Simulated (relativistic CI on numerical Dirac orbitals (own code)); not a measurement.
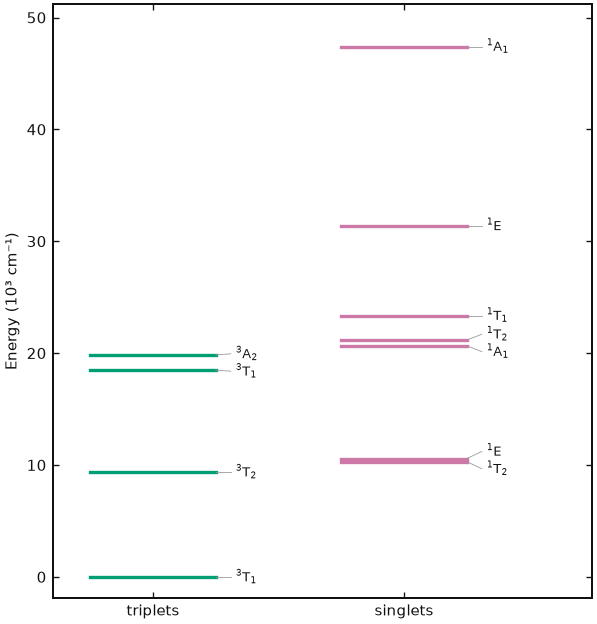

Terms of d⁸ with B = 680 and C = 2,910 cm⁻¹ in a field of Td symmetry with 10Dq = −10,470 cm⁻¹. Parametric ligand-field model of a d shell (Racah B and C, crystal field, no spin-orbit coupling), computed by exact diagonalisation.

Q: Give the ground term and the d–d bands.

A: The ground term is ³T₁, with 3.9 electrons in the e pair. Lowest spin-allowed bands: ³T₂ at 9,380 cm⁻¹, ³T₁ at 18,500 cm⁻¹ and ³A₂ at 19,800 cm⁻¹. Lowest spin-forbidden terms: ¹T₂ at 10,300 cm⁻¹ and ¹E at 10,600 cm⁻¹.
